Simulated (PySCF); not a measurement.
```xyz
13
charge 0, multiplicity 1
C    -1.4070    0.5469   -1.8321
O    -0.8051   -0.5869   -1.1538
Ge   -0.3152   -1.1202    0.4636
O     1.1625   -0.3331    0.8289
C     1.9669    0.5196    0.0650
H    -1.4750    1.4241   -1.2555
H    -0.8690    0.7773   -2.6905
H    -2.4848    0.2374   -2.1320
H    -1.1124   -0.9045    1.8280
H    -0.2008   -2.5551    0.0541
H     2.4933    1.3039    0.6156
H     2.7354   -0.0328   -0.4565
H     1.3593    1.0486   -0.6864
```

Geometry: a frame of a GFN2-xTB molecular-dynamics simulation, not a minimum.

Describe the molecule in this file.

The molecule is C2H8GeO2. SMILES: `C[O][GeH2][O]C`. Coordination, clear cases only: 2 C tetrahedral; 2 O bent.

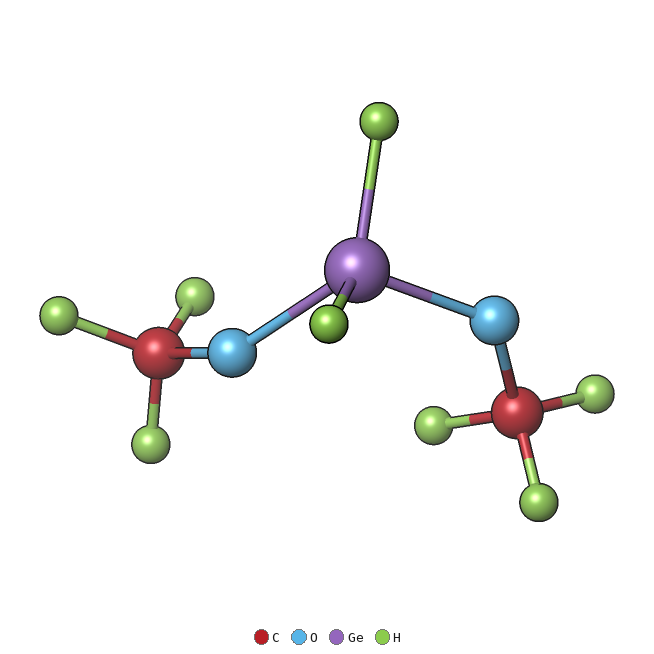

Time and hardware: the PBE0/pcSseg-1 NMR shielding run behind this (13 atoms in its input) needed 39 s (wall time) on one thread (processor not recorded).
